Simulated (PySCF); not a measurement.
# RPA@PBE/SBKJC (core potential) run of [CH3]− (methane, ion(1-))

Aim: the vertical ionisation energy of [CH3]− (methane, ion(1-)) at RPA@PBE/SBKJC (core potential), from 2 runs. Input form: a Python script.

The results are computed with PySCF 2.14.0.

## (1) Starting point

[CH3]−: 4 atoms, total charge -1, spin state singlet. As SMILES, `[CH3-]`. The shape is that of a GFN2-xTB optimisation.

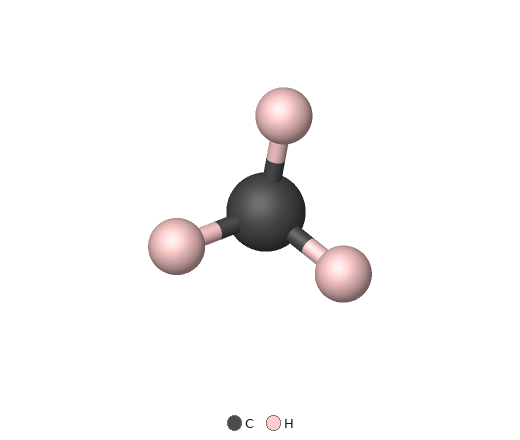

The structure, seen from a chosen angle (carbon dark grey, hydrogen pink).

## (2) A single-point energy at RPA@PBE/SBKJC (core potential)

Contents of run.py:

```python
from pyscf import gto, dft
from pyscf.gw.rpa import RPA

molecule = gto.M(
    atom='''
C       -0.165700      -0.175660       0.295830
H        0.142150       0.916260       0.459990
H       -0.786170      -0.102480      -0.665750
H        0.809720      -0.638120      -0.090080
''',
    max_memory=1860,
    ecp={'C': 'sbkjc'},
    verbose=3,
    spin=0,
    basis='sbkjc',
    charge=-1,
)

calc0 = dft.RKS(molecule, xc='pbe')
calc0.conv_tol = 1e-10
calc0.grids.level = 5
calc0.kernel()
if not calc0.converged:
    calc0 = calc0.newton().run(calc0.mo_coeff, calc0.mo_occ)

rpa = RPA(calc0)
rpa.kernel()
e_exx = calc0.to_hf().energy_tot(calc0.make_rdm1())
energy = e_exx + rpa.e_corr
print(f'total energy: {energy:.8f} hartree')
```

Launch:

```console
$ OMP_NUM_THREADS=1 python run.py
```

Log:

```text
converged SCF energy = -7.32011495815966

WARN: Even tempered Gaussians are generated as DF auxbasis for  H C

E(RPA) = -7.24437577593387  E_corr = -0.166956655262754  E_hf = -7.07741912067112
total energy: -7.24529595 hartree
```

Wall time 1.6 s (1 thread of Arm Neoverse V1, shared host); peak memory 0.17 GiB.

## (3) Doublet neutral CH3 at the same level

Contents of input.xyz:

```xyz
4
CH3
C     -0.165700    -0.175660     0.295830
H      0.142150     0.916260     0.459990
H     -0.786170    -0.102480    -0.665750
H      0.809720    -0.638120    -0.090080
```

Contents of job.py:

```python
from pyscf import gto, dft
from pyscf.gw.urpa import URPA

molecule = gto.M(
    atom='input.xyz',
    max_memory=1860,
    basis='sbkjc',
    ecp={'C': 'sbkjc'},
    spin=1,
    verbose=3,
)

mf = dft.UKS(molecule, xc='pbe')
mf.grids.level = 5
mf.conv_tol = 1e-10
mf.kernel()
if not mf.converged:
    mf = mf.newton().run(mf.mo_coeff, mf.mo_occ)

rpa = URPA(mf)
rpa.kernel()
e_exx = mf.to_hf().energy_tot(mf.make_rdm1())
e_final = e_exx + rpa.e_corr
print(f'total energy: {e_final:.8f} hartree')
```

Launch:

```console
$ OMP_NUM_THREADS=1 python job.py
```

Log:

```text
converged SCF energy = -7.32910128854507  <S^2> = 0.75239299  2S+1 = 2.0023916

WARN: Even tempered Gaussians are generated as DF auxbasis for  H C

E(URPA) = -7.26762932961717  E_corr = -0.141825105208408  E_hf = -7.12580422440876
total energy: -7.26717725 hartree
```

It took 2.3 s on 1 thread of Arm Neoverse V1, shared host; peak memory 0.17 GiB.

## (4) What came out

At RPA@PBE/SBKJC (core potential):

| quantity | value |
| --- | --- |
| singlet [CH3]−: total energy | -7.24530 Eh |
| singlet [CH3]−: HOMO energy (PBE Kohn–Sham orbitals) | 4.21 eV |
| singlet [CH3]−: LUMO energy (PBE Kohn–Sham orbitals) | 11.43 eV |
| singlet [CH3]−: HOMO–LUMO gap (PBE Kohn–Sham orbitals) | 7.22 eV |
| singlet [CH3]−: RPA correlation energy | -167.0 mEh |
| doublet neutral CH3: total energy | -7.26718 Eh |
| doublet neutral CH3: dipole moment (PBE Kohn–Sham density) | 1.13 D |
| doublet neutral CH3: HOMO energy (PBE Kohn–Sham orbitals) (highest over α and β) | -6.56 eV |
| doublet neutral CH3: LUMO energy (PBE Kohn–Sham orbitals) (lowest over α and β) | -3.37 eV |
| doublet neutral CH3: RPA correlation energy | -141.8 mEh |
| doublet neutral CH3: ⟨S²⟩ | 0.752 |
| vertical ionisation energy (to the doublet neutral) | -0.595 eV |

What this shows: The species is unbound against losing an electron at this level, by 0.60 eV (−13.7 kcal/mol); missing correlation or diffuse functions can give that sign where the real anion is bound. The HOMO of this anion lies above zero, so its frontier levels hang on the basis. The HOMO (singlet [CH3]−) lies at positive energy, 4.21 eV, as semi-local functionals often give for anions: the electron is unbound at this level or held by a compact basis; values depend on the basis. Mulliken charges (doublet neutral CH3) of the mean-field density run from -0.46 on C1 to +0.15 on H2; they depend strongly on the basis.
